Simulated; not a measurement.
## Electronic structure of C3H9NOSi (SMILES NCC(O)=C[SiH3]) in real space

Input

```
crystal:
  periodic: [false, false, false]
  atoms:
    - { symbol: "N", position_ang: [1.7591, -1.3304, -0.7141] }
    - { symbol: C, position_ang: [0.9788, -0.7668, 0.4258] }
    - { symbol: C, position_ang: [-0.5288, -0.6738, 0.1046] }
    - { symbol: O, position_ang: [-1.0628, -1.884, -0.0752] }
    - { symbol: C, position_ang: [-1.2395, 0.425, -0.007] }
    - { symbol: Si, position_ang: [-0.7569, 2.1991, 0.1749] }
    - { symbol: H, position_ang: [1.802, -0.5396, -1.4182] }
    - { symbol: H, position_ang: [1.1998, -1.9963, -1.1868] }
    - { symbol: H, position_ang: [1.1313, -1.4249, 1.3178] }
    - { symbol: H, position_ang: [1.418, 0.1968, 0.7458] }
    - { symbol: H, position_ang: [-0.5232, -2.6037, 0.1879] }
    - { symbol: H, position_ang: [-2.2778, 0.3255, -0.1994] }
    - { symbol: H, position_ang: [-0.2418, 2.451, 1.5118] }
    - { symbol: H, position_ang: [-1.9601, 3.0736, -0.0106] }
    - { symbol: H, position_ang: [0.2802, 2.4977, -0.828] }
basis:
  gaussian: { orbitals: def2-SVP }
hamiltonian:
  xc: { name: BHLYP }
  dispersion: d4
relax:
  f_tol: 0.015
  max_steps: 40
output:
  orbitals: {}
```

Launched as:

```sh
dft run input.yaml --threads 2 --pin off --max-ram 3072MiB --backend cpu --events-out ev --progress --plain --runs-dir out
```

The fields are those of the run's last geometry, not of the input's.

Level of theory: RKS BHLYP-D4/def2-SVP.

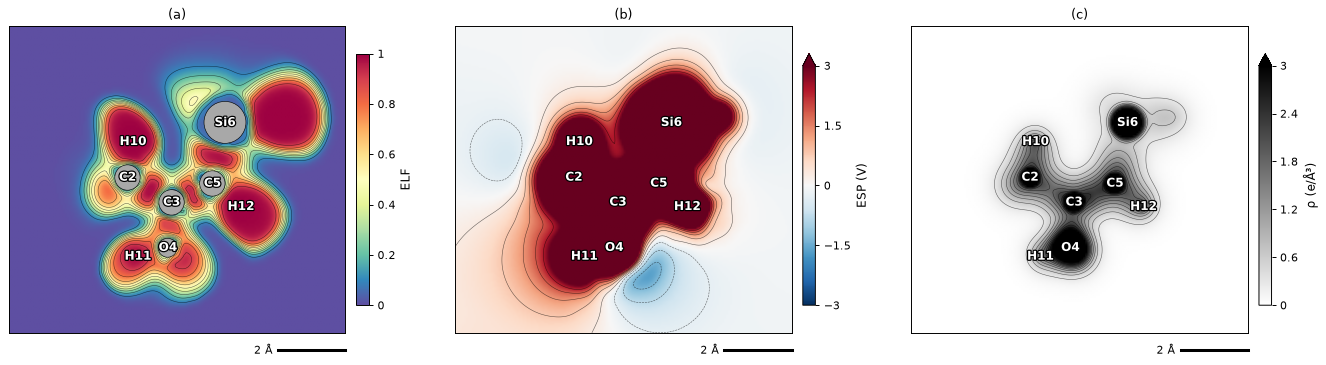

Figure 1. (a) ELF; (b) electrostatic potential; (c) electron density on the plane of atoms O4, C3 and C5. Grey discs cover the atomic cores in the ELF map.

Question: What does the map show?

Answer:
- The plane passes through C, O, Si and H nuclei.
- C–C (1.34 Å): the density is about 2.3 e/Å³ at the midpoint; the ELF peaks at about 0.95 between the atoms; a short, multiple covalent bond.
- C–O (1.35 Å): the density is about 2.4 e/Å³ at the midpoint, with its minimum of 2 e/Å³ about 0.5 Å from C; the ELF peaks at about 0.90 between the atoms; a shared but strongly polarised pair.
- C–Si (1.85 Å): ρ is about 0.98 e/Å³ halfway; the ELF peaks at about 1 between the atoms, as expected for localised, covalent bonding.
- O–H (0.95 Å): ρ at the midpoint is about 3.8 e/Å³; the ELF climbs to about 1 towards the hydrogen, as it does in any bond to H; an ordinary covalent bond to hydrogen.
- C–C (1.50 Å): ρ at the midpoint is about 1.8 e/Å³; the ELF peaks at about 1 between the atoms: a covalent bond.
- The ELF also peaks beside O4, away from the bonds: lone-pair regions.
- In this plane, outside the dense part of the molecule, the potential is most negative (−1.6 V) near O4.

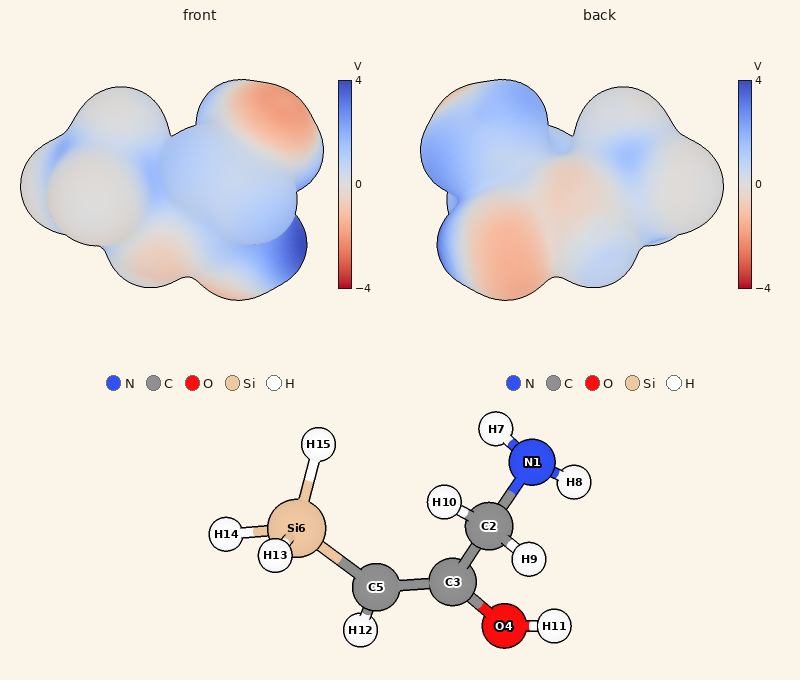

Figure 2. The electrostatic potential painted on the density surface at 0.004 e/bohr³, seen from the front and from behind; red is negative and blue positive. The bare structure is drawn below in the same view.

Question: Describe the electrostatic potential map.

Answer: The most negative region (about −1.8 V) lies over N1, the most positive (about +3.7 V) over H11. N1 is a likely acceptor of a hydrogen bond.

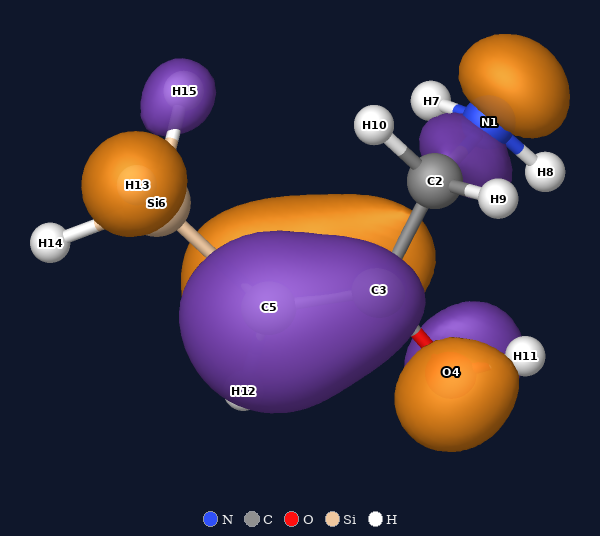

Figure 3. The HOMO at ±0.1 Å⁻³ᐟ² (orange and purple are the two phases), seen across its widest extent.

Question: Describe this orbital and give its energy.

Answer: It lies mainly on C5 (about 35 %), C3 (about 20 %), O4 (about 15 %) and N1 (about 5 %). Its energy is −7.73 eV.

Run time: the BHLYP-D4/def2-SVP relaxation behind this (15 atoms in its input) took 72 s of wall time on 2 threads of Intel Xeon Platinum 8488C (Sapphire Rapids), with a peak memory of 0.39 GiB. The host was shared, and the program was a development build.
